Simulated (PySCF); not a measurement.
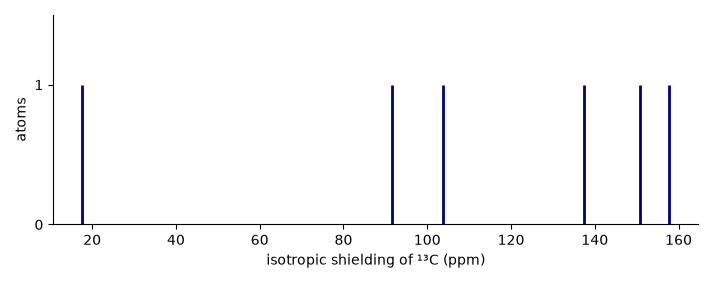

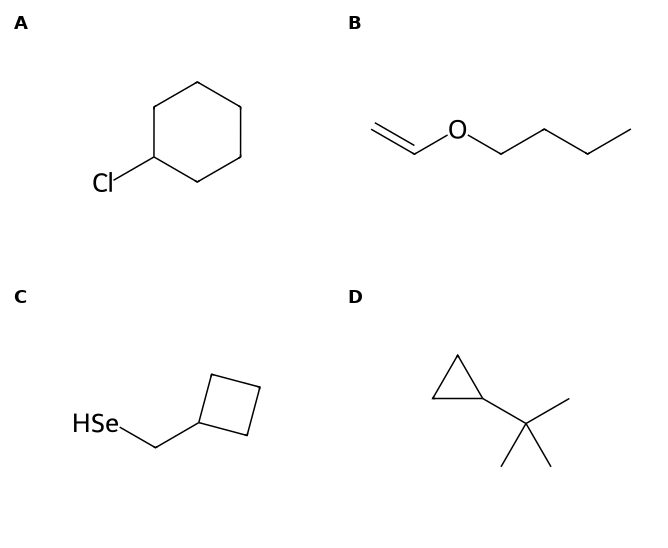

The sticks are computed shieldings of one of the molecules, for one fixed geometry (PBE0-D3(BJ)/def2-SVP) with near-equal lines merged to their mean. Low shielding means a high chemical shift. Method: GIAO BLYP/pcSseg-1 NMR shielding, non-relativistic, gas phase (PySCF 2.14.0).

Question: Match the spectrum to a structure.

Answer: B, `C=COCCCC`. Its 6 C atoms give lines at 17.7, 91.6, 103.8, 137.5, 150.8, 157.7 ppm.

Time and hardware: 4 timed runs behind this (BLYP/pcSseg-1 NMR shielding; inputs of 16 to 21 atoms) took 31 to 45 s of wall time each, on one thread (processor not recorded).
